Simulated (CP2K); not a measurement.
**Inner-shell spectrum of carbon tetrafluoride**

Where do the core excitations of carbon tetrafluoride lie (C K and F K edges), and which settings decide that?

Method: linear-response TDDFT with core-valence separation, all-electron GAPW, in CP2K 2026.2.

## 1. The starting structure

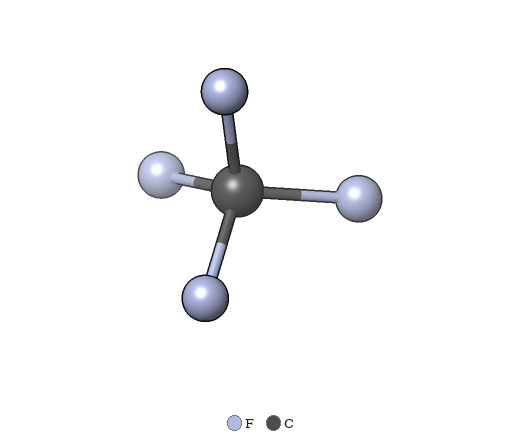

Start, viewed tilted; fluorine light blue, carbon dark grey.

Bond lengths: F1–C2 1.344 Å, C2–F3 1.343 Å, C2–F4 1.344 Å, C2–F5 1.343 Å. Angles: F1–C2–F3 109.5°, F1–C2–F4 109.5°, F1–C2–F5 109.5°, F3–C2–F4 109.5°, F3–C2–F5 109.5°, F4–C2–F5 109.5°.

## 2. Relaxing the start structure

The start structure is a rough guess, built from the bonding pattern.

run.inp

```
&GLOBAL
  PROJECT mol
  RUN_TYPE GEO_OPT
  PRINT_LEVEL LOW
  PREFERRED_DIAG_LIBRARY SCALAPACK
&END GLOBAL
&MOTION
  &GEO_OPT
    OPTIMIZER BFGS
    MAX_ITER 60
    MAX_FORCE 6.0E-4
    MAX_DR 6.0E-3
    RMS_DR 3.0E-3
  &END GEO_OPT
&END MOTION
&FORCE_EVAL
  &DFT
    BASIS_SET_FILE_NAME BASIS_MOLOPT_UZH
    POTENTIAL_FILE_NAME POTENTIAL_UZH
    CHARGE 0
    &MGRID
      CUTOFF 320
      REL_CUTOFF 40
    &END MGRID
    &SCF
      EPS_SCF 1.0E-6
      MAX_SCF 60
    &END SCF
    &XC
      &XC_FUNCTIONAL PBE
      &END XC_FUNCTIONAL
    &END XC
  &END DFT
  &SUBSYS
    &CELL
      ABC 10 10 10
      PERIODIC XYZ
    &END CELL
    &TOPOLOGY
      &CENTER_COORDINATES
      &END CENTER_COORDINATES
    &END TOPOLOGY
    &COORD
      F    -0.037400   -1.053700   -0.832700
      C    -0.000000   -0.000000   -0.000000
      F    -0.141700    1.134100   -0.706200
      F    -0.998900   -0.099200    0.893000
      F     1.177900    0.018800    0.645900
    &END COORD
    &KIND F
      BASIS_SET TZV2P-MOLOPT-PBE-GTH-q7
      POTENTIAL GTH-PBE-q7
    &END KIND
    &KIND C
      BASIS_SET TZV2P-MOLOPT-PBE-GTH-q4
      POTENTIAL GTH-PBE-q4
    &END KIND
  &END SUBSYS
&END FORCE_EVAL
```

Command:

```sh
$ OMP_NUM_THREADS=2 cp2k.psmp -i run.inp -o run.out
```

Numbers of over 12 decimals in the logs are rounded to 6 here.

Log:

```text
 [... set-up and first SCF ...]
    11 DIIS/Diag.  0.16E-05    0.3     0.00000072      -102.6769922293 -7.87E-11
  *** SCF run converged in    11 steps ***
  Electronic density on regular grids:        -32.0000035184       -0.0000035184
  Core density on regular grids:               31.9999999993       -0.0000000007
  Total charge density on r-space grids:       -0.0000035191
  Total charge density g-space grids:          -0.0000035191
  Overlap energy of the core charge distribution:               1.06579e-08
[...]
Total charge density on r-space grids:        0.0000007768
  Total charge density g-space grids:           0.0000007768
  Overlap energy of the core charge distribution:               9.08394e-09
  Self energy of the core charge distribution:               -270.744834
  Core Hamiltonian energy:                                     76.488808
  Hartree energy:                                             111.925420
  Exchange-correlation energy:                                -20.347374
  Total energy:                                              -102.677979
 ENERGY| Total FORCE_EVAL ( QS ) energy [hartree]           -102.677979
```

Wall time 77 s (2 threads of Arm Neoverse V2, shared host); peak memory 0.59 GiB; 2.2 min of CPU time.

The optimisation converged. Bond lengths (Å): F1–C2 1.348, C2–F3 1.348, C2–F4 1.348, C2–F5 1.350.

## 3. C K edge, PBEh(45%), aug-cc-pVTZ

One atom of each bonding pattern is excited: C2 (bonded to 4 F).

run.inp

```
&GLOBAL
  PROJECT mol
  RUN_TYPE ENERGY
  PRINT_LEVEL LOW
  PREFERRED_DIAG_LIBRARY SCALAPACK
&END GLOBAL
&FORCE_EVAL
  &DFT
    BASIS_SET_FILE_NAME EMSL_BASIS_SETS
    POTENTIAL_FILE_NAME POTENTIAL
    AUTO_BASIS RI_XAS MEDIUM
    CHARGE 0
    &MGRID
      CUTOFF 300
      REL_CUTOFF 50
      NGRIDS 5
    &END MGRID
    &QS
      METHOD GAPW
    &END QS
    &POISSON
      PERIODIC NONE
      PSOLVER WAVELET
    &END POISSON
    &SCF
      SCF_GUESS ATOMIC
      EPS_SCF 1.0E-07
      MAX_SCF 60
    &END SCF
    &XC
      &XC_FUNCTIONAL
        &HYB_GGA_XC_PBEH
          _BETA 0.45
        &END HYB_GGA_XC_PBEH
      &END XC_FUNCTIONAL
      &HF
        FRACTION 0.45
        &MEMORY
          MAX_MEMORY 3000
        &END MEMORY
      &END HF
    &END XC
    &XAS_TDP
      &DONOR_STATES
        DEFINE_EXCITED BY_INDEX
        ATOM_LIST 2
        STATE_TYPES 1s
        N_SEARCH 5
        LOCALIZE
      &END DONOR_STATES
      TAMM_DANCOFF T
      N_EXCITED 30
      GRID C 150 200
      &KERNEL
        RI_REGION 3
        &XC_FUNCTIONAL
          &HYB_GGA_XC_PBEH
            _BETA 0.45
          &END HYB_GGA_XC_PBEH
        &END XC_FUNCTIONAL
        &EXACT_EXCHANGE
          FRACTION 0.45
        &END EXACT_EXCHANGE
      &END KERNEL
    &END XAS_TDP
    &LOCALIZE
    &END LOCALIZE
  &END DFT
  &SUBSYS
    &CELL
      ABC 11 11 11
      PERIODIC NONE
    &END CELL
    &TOPOLOGY
      &CENTER_COORDINATES
      &END CENTER_COORDINATES
    &END TOPOLOGY
    &COORD
      F    -0.067803   -1.031616   -0.864549
      C     0.000311    0.000441    0.000474
      F    -0.064076    1.170804   -0.664502
      F    -1.038404   -0.070401    0.857273
      F     1.169973   -0.069229    0.671304
    &END COORD
    &KIND F
      BASIS_SET aug-cc-pVTZ
      POTENTIAL ALL
    &END KIND
    &KIND C
      BASIS_SET aug-cc-pVTZ
      POTENTIAL ALL
    &END KIND
  &END SUBSYS
&END FORCE_EVAL
```

Log:

```text
[banner, memory and clock lines left out]
 [... set-up lines ...]
 [... banner ...]
 TOTAL NUMBERS AND MAXIMUM NUMBERS
  Total number of            - Atomic kinds:                                   2
                             - Atoms:                                          5
                             - Shell sets:                                    65
                             - Shells:                                        70
                             - Primitive Cartesian functions:                110
                             - Cartesian basis functions:                    275
                             - Spherical basis functions:                    230
  Maximum angular momentum of the orbital basis functions:                     3
 SCF PARAMETERS         Density guess:                                    ATOMIC
                        max_scf:                                              60
                        max_scf_history:                                       0
                        max_diis:                                              4
                        eps_scf:                                        1.00E-07
                        eps_scf_history:                                0.00E+00
                        eps_diis:                                       1.00E-01
                        eps_eigval:                                     1.00E-05
                        level_shift [a.u.]:                             0.000000
                        Mixing method:                           DIRECT_P_MIXING
                        No outer SCF
 Extrapolation method: initial_guess
 Number of electrons:                                                         42
 Number of occupied orbitals:                                                 21
 Number of molecular orbitals:                                                21
 Number of orbital functions:                                                230
 Number of independent orbital functions:                                    230
 SCF WAVEFUNCTION OPTIMIZATION
  Step     Update method      Time    Convergence         Total energy    Change
     1 P_Mix/Diag. 0.40E+00   17.9     0.33183067      -437.9814049338 -4.38E+02
     2 P_Mix/Diag. 0.40E+00    2.4     0.19533431      -437.6006295227  3.81E-01
     3 P_Mix/Diag. 0.40E+00    2.3     0.12482703      -437.4253417013  1.75E-01
     4 P_Mix/Diag. 0.40E+00    2.3     0.08108438      -437.3426440743  8.27E-02
     5 DIIS/Diag.  0.10E-01    2.3     0.05875528      -437.3014627253  4.12E-02
     6 DIIS/Diag.  0.28E-02    2.2     0.00370757      -437.2523008544  4.92E-02
     7 DIIS/Diag.  0.10E-01    2.2     0.00525223      -437.2520818052  2.19E-04
     8 DIIS/Diag.  0.23E-03    2.3     0.00003701      -437.2523235470 -2.42E-04
     9 DIIS/Diag.  0.14E-03    2.3     0.00004881      -437.2523236596 -1.13E-07
    10 DIIS/Diag.  0.24E-04    2.3     0.00000436      -437.2523236780 -1.83E-08
    11 DIIS/Diag.  0.41E-05    2.2     0.00000080      -437.2523236783 -3.79E-10
    12 DIIS/Diag.  0.16E-05    2.3     0.00000065      -437.2523236784 -9.61E-12
    13 DIIS/Diag.  0.25E-06    2.2     0.00000006      -437.2523236784 -4.21E-12
  *** SCF run converged in    13 steps ***
  Electronic density on regular grids:        -31.5878542168       10.4121457832
  Core density on regular grids:               42.0000000000        0.0000000000
  Hard and soft densities (Lebedev):         -173.9412398237     -163.5290933845
  Total Rho_soft + Rho1_hard - Rho1_soft      -42.0000006560
  Total charge density (r-space):              -0.0000006560
  Total Rho_soft + Rho0_soft (g-space):        -0.0000009310
  Overlap energy of the core charge distribution:               5.05661e-08
  Self energy of the core charge distribution:               -447.366305
  Core Hamiltonian energy:                                    -26.331900
  Hartree energy:                                              64.846637
  Exchange-correlation energy:                                -11.413547
  Hartree-Fock Exchange energy:                               -20.422624
  GAPW| Exc from hard and soft atomic rho1:                   -15.005963
  GAPW| local Eh = 1 center integrals:                         18.441378
  Total energy:                                              -437.252324
  !===========================================================================!
  !                              XAS TDP                                      !
  !    Starting TDDFPT driven X-rays absorption spectroscopy calculations     !
  !===========================================================================!
  # Create and initialize the XAS_TDP environment
 LOCALIZE| The spread relative to a set of orbitals is computed
 LOCALIZE| Orbitals to be localized: Those with index between          1 and        5
 LOCALIZE| Spread defined by the Berry phase operator
 LOCALIZE| Optimal unitary transformation generated by Jacobi algorithm
  XAS_TDP| Reference calculation: Restricted Closed-Shell Kohn-Sham
  XAS_TDP| Tamm-Dancoff Approximation (TDA): On
  XAS_TDP| Transition Dipole Representation: VELOCITY
  XAS_TDP| EPS_PGF_XAS: 1.0E-05 (= EPS_PGF_ORB)
  XAS_TDP| EPS_FILTER: 1.0E-10
  XAS_TDP| Radial Grid(s) Info: Kind,  na,  nr
                                   C, 150, 200
  XAS_TDP| RI Region's Radius:  3.00 Ang
  XAS_TDP| XC Kernel Functional(s) used for the kernel:
 [... set-up lines ...]
  XAS_TDP| Exact Exchange Kernel: Yes
  EXACT_EXCHANGE| Scale: 0.450
  EXACT_EXCHANGE| Potential : Coulomb
  EXACT_EXCHANGE| EPS_SCREENING: 1.0E-08
  XAS_TDP| Overlap matrix occupation:  1.00
  # Localizing core orbitals for better identification
    Spread Functional     sum_in -w_i ln(|z_in|^2)    sum_in w_i(1-|z_in|^2)
                          sum_in w_i(1-|z_in|^2)/n
    Initial Spread (Berry) :                 1.0009217750        0.9960408884
                                             0.1992081777
    Localization by iterative Jacobi rotation
    Localization  for spin   1 converged in      3 iterations
    Spread Functional     sum_in -w_i ln(|z_in|^2)    sum_in w_i(1-|z_in|^2)
                          sum_in w_i(1-|z_in|^2)/n
    Total Spread (Berry) :                   0.2656162120        0.2653627847
                                             0.0530725569
  # Diagonalize localized MOs wrt the KS matrix in the subspace of each excited
    atom for better donor state identification.
  # Assign the relevant subset of the    5  lowest energy MOs to excited atoms
                    Associated    Associated        Distance to   MO spread (Ang^2)
  Spin  MO index    atom index     atom kind    MO center (Ang)   -w_i ln(|z_ij|^2)
     1         5             2             C          3.610E-07           2.751E-02
  # Integrating the xc kernel on the atomic grids ...
      Excited atom, natoms in RI_REGION:
                 2                    5
  # Computing the RI 3-center Coulomb integrals ...
  # Computing the RI 3-center Exchange integrals for batch    1(/   1) of 1 atoms of kind: C
  # Start of calculations for donor state of type 1s for atom   2 of kind C
    The following localized MO(s) have been associated with the donor state(s)
    based on the overlap with the components of a minimal STO basis:
                                             Spin   MO index     overlap(sum)
                                                1          5          1.00058
    The next best overlap for spin 1 is 0.00000 for MO with index    1
    Mulliken population analysis retricted to the associated MO(s) yields:
                                                  Spin  MO index     charge
                                                     1         5      1.001
    Calculations done:
    First singlet XAS excitation energy (eV):                292.523455
  !===========================================================================!
  !     End of TDDFPT driven X-rays absorption spectroscopy calculations      !
  !===========================================================================!
 ENERGY| Total FORCE_EVAL ( QS ) energy [hartree]           -437.252324
```

Elapsed: 53 s, on 2 threads; peak memory 2.8 GiB.

230 basis functions. The leading line of an atom is its first one with 35 % of the strongest within 2.5 eV of its lowest line over the strength cut. The first lines with a strength over 0.0015, states within 0.01 eV together:

```tsv
atom	energy (eV)	states	strength, one atom
C2 (bonded to 4 F)	292.52	1	0.1080
	292.67	1	0.1081
	292.73	1	0.1081
	295.28	2	0.0039
	295.30	1	0.0022
	299.84	1	0.0021
	299.86	2	0.0040
```

On this uncorrected scale the thresholds (GW2X ionisation energy less its shift, from the run below) lie at C2 295.6 eV; lines above them are discretised continuum.

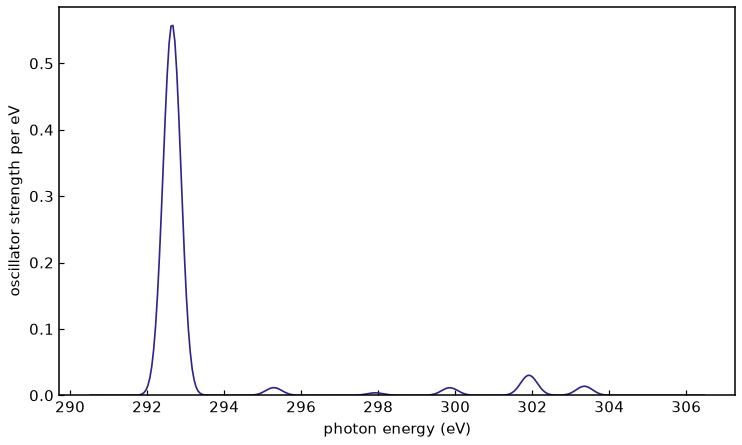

The C K spectrum of all atoms, Gaussian full width 0.5 eV.

## 4. GW2X correction, C K edge

Changed: GW2X switched on. The orbitals of the earlier run with this functional and basis are copied in, so most of the SCF is skipped.

run.inp: that of step 3 with these lines changed.

```diff
@@ -25,3 +25,3 @@
     &SCF
-      SCF_GUESS ATOMIC
+      SCF_GUESS RESTART
       EPS_SCF 1.0E-07
@@ -64,2 +64,4 @@
       &END KERNEL
+      &GW2X
+      &END GW2X
     &END XAS_TDP
```

Log:

```text
 [... SCF ...]
 Total energy:                                              -437.252324
 [...]
  # Start of calculations for donor state of type 1s for atom   2 of kind C
    The following localized MO(s) have been associated with the donor state(s)
    based on the overlap with the components of a minimal STO basis:
                                             Spin   MO index     overlap(sum)
                                                1          5          1.00058
    The next best overlap for spin 1 is 0.00000 for MO with index    1
    Mulliken population analysis retricted to the associated MO(s) yields:
                                                  Spin  MO index     charge
                                                     1         5      1.001
    - GW2X correction for donor MO with spin  1 and MO index    5:
                             iteration                convergence (eV)
                                     1                        8.997951
                                     2                        0.150811
                                     3                        0.860010
                                     4                        2.078693
                                     5                        0.073931
                                     6                        0.007008
      Final GW2X shift for this donor MO (eV):   6.862114
    Calculations done:
    First singlet XAS excitation energy (eV):                299.385573
    Ionization potentials for XPS (GW2X):                    302.509685
  !===========================================================================!
  !     End of TDDFPT driven X-rays absorption spectroscopy calculations      !
  !===========================================================================!
 ENERGY| Total FORCE_EVAL ( QS ) energy [hartree]           -435.793798
```

Wall time 28 s (2 threads); peak memory 3.1 GiB; 49 s of CPU time.

The closing ENERGY line (-435.794 Ha) differs from the SCF total energy (-437.252 Ha); it is printed after the GW2X step and isn't used here.

Against PBEh(45%) in aug-cc-pVTZ, the leading line moves by +6.87 eV, to 299.39 eV.

```tsv
atom	GW2X shift (eV)	core ionisation energy (eV)	leading line (eV)	term value (eV)
C2	6.86	302.51	299.39	3.12
```

## 5. F K edge, PBEh(45%), aug-cc-pVTZ

One atom of each bonding pattern is excited: F1 (bonded to C), counted 4 times.

run.inp: that of step 4 with these lines changed.

```diff
@@ -45,3 +45,3 @@
         DEFINE_EXCITED BY_INDEX
-        ATOM_LIST 2
+        ATOM_LIST 1
         STATE_TYPES 1s
@@ -52,3 +52,3 @@
       N_EXCITED 30
-      GRID C 150 200
+      GRID F 150 200
       &KERNEL
@@ -64,4 +64,2 @@
       &END KERNEL
-      &GW2X
-      &END GW2X
     &END XAS_TDP
```

Log:

```text
 [... SCF ...]
 Total energy:                                              -437.252324
 [...]
  # Start of calculations for donor state of type 1s for atom   1 of kind F
    The following localized MO(s) have been associated with the donor state(s)
    based on the overlap with the components of a minimal STO basis:
                                             Spin   MO index     overlap(sum)
                                                1          4          0.99896
    The next best overlap for spin 1 is 0.00000 for MO with index    1
    Mulliken population analysis retricted to the associated MO(s) yields:
                                                  Spin  MO index     charge
                                                     1         4      0.999
    Calculations done:
    First singlet XAS excitation energy (eV):                684.520601
  !===========================================================================!
  !     End of TDDFPT driven X-rays absorption spectroscopy calculations      !
  !===========================================================================!
 ENERGY| Total FORCE_EVAL ( QS ) energy [hartree]           -437.252324
```

Elapsed: 25 s, on 2 threads; peak memory 2.8 GiB; 44 s of CPU time.

230 basis functions. The leading line of an atom is its first one with 35 % of the strongest within 2.5 eV of its lowest line over the strength cut. The first lines with a strength over 0.0015, states within 0.01 eV together:

```tsv
atom	energy (eV)	states	strength, one atom
F1 (bonded to C), 4 alike	684.52	1	0.0364
	685.97	1	0.0148
	686.71	1	0.0070
	686.73	1	0.0066
	688.20	1	0.0046
	688.31	1	0.0046
	689.06	1	0.0024
```

On this uncorrected scale the thresholds (GW2X ionisation energy less its shift, from the run below) lie at F1 687.4 eV; lines above them are discretised continuum.

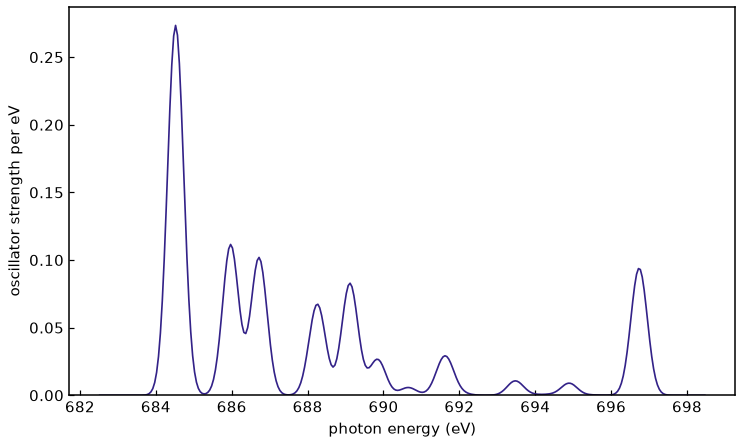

The F K spectrum of all atoms, Gaussian full width 0.5 eV.

## 6. GW2X correction, F K edge

Changed: GW2X switched on. The orbitals of the earlier run with this functional and basis are copied in, so most of the SCF is skipped.

run.inp: that of step 5 with these lines changed.

```diff
@@ -64,2 +64,4 @@
       &END KERNEL
+      &GW2X
+      &END GW2X
     &END XAS_TDP
```

Log:

```text
 [... SCF ...]
 Total energy:                                              -437.252324
 [...]
  # Start of calculations for donor state of type 1s for atom   1 of kind F
    The following localized MO(s) have been associated with the donor state(s)
    based on the overlap with the components of a minimal STO basis:
                                             Spin   MO index     overlap(sum)
                                                1          4          0.99896
[...]
4                        0.000015
      Final GW2X shift for this donor MO (eV):   4.737735
    Calculations done:
    First singlet XAS excitation energy (eV):                689.258336
    Ionization potentials for XPS (GW2X):                    692.148289
  !===========================================================================!
  !     End of TDDFPT driven X-rays absorption spectroscopy calculations      !
  !===========================================================================!
 ENERGY| Total FORCE_EVAL ( QS ) energy [hartree]           -435.793798
```

The job ended after 27 s (2 threads; peak memory 3.1 GiB).

The closing ENERGY line (-435.794 Ha) differs from the SCF total energy (-437.252 Ha); it is printed after the GW2X step and isn't used here.

Against PBEh(45%) in aug-cc-pVTZ, the leading line moves by +4.74 eV, to 689.26 eV.

```tsv
atom	GW2X shift (eV)	core ionisation energy (eV)	leading line (eV)	term value (eV)
F1	4.74	692.15	689.26	2.89
```

[end of part 1 of 2]

[Banner, clock and machine lines of the logs are left out without a mark of their own.]

[Logs are printed without paths, hosts, clocks, repeated set-up lines and the standing remarks that a program may print on its own settings, such as how far it seeks lower states.]

[Hosts, paths, dates, database ids (printed as entryN), source tags and the programs' standing remarks are cut or masked in the printed files.]
